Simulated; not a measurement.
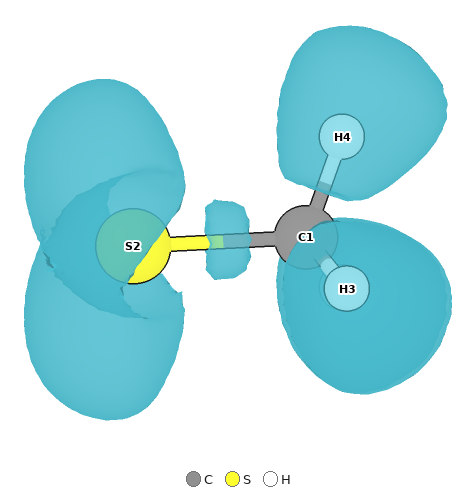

CH3S (doublet). Isosurface of the ELF at 0.8 (cyan), seen at a tilt. Core shells and regions of very low density are left out.

Geometry: PBE0-D3(BJ)/def2-SVP.

Computed with isolated molecule in a Gaussian basis; Kohn-Sham density functional theory, functional PBE0.

The calculation's input:

```
crystal:
  periodic: [false, false, false]
  atoms:
    - {symbol: C, position_ang: [0.884810, -2.454101, 0.390596]}
    - {symbol: S, position_ang: [2.061444, -2.788936, 1.694547]}
    - {symbol: H, position_ang: [1.260055, -1.568993, -0.153973]}
    - {symbol: H, position_ang: [-0.111929, -2.201839, 0.782771]}
    - {symbol: H, position_ang: [0.816271, -3.281211, -0.331982]}
basis:
  gaussian:
    orbitals: def2-TZVPD
magnetization:
  spin_polarized: true
  initial_magnetization: 1
hamiltonian:
  xc: pbe0
output:
  forces: true
  orbitals: {seedname: orbitals}
```

Run with:

```sh
dft run input.yaml --threads 1 --pin off --max-ram 2610MiB --events-out events.jsonl --progress --plain --runs-dir runs
```

What do the ELF domains correspond to?

The surface consists of one region between bonded C–S atoms (shared pairs), three regions around hydrogen nuclei and one ring or bowl of non-bonding electrons around S.

Values along some short contacts:
C–S (1.79 Å): the ELF peaks at about 0.90 between the atoms, as expected for a covalent bond. C–H (1.10 Å): the ELF climbs to about 1 towards the hydrogen, as it does in any bond to H: an ordinary covalent bond to hydrogen.

Timing: the run behind this (5 atoms in its input) took 27 s of wall time on one thread of Intel Xeon at 2.5 GHz (Skylake/Cascade Lake). The host was shared, so the time is rough. The program was a development build.
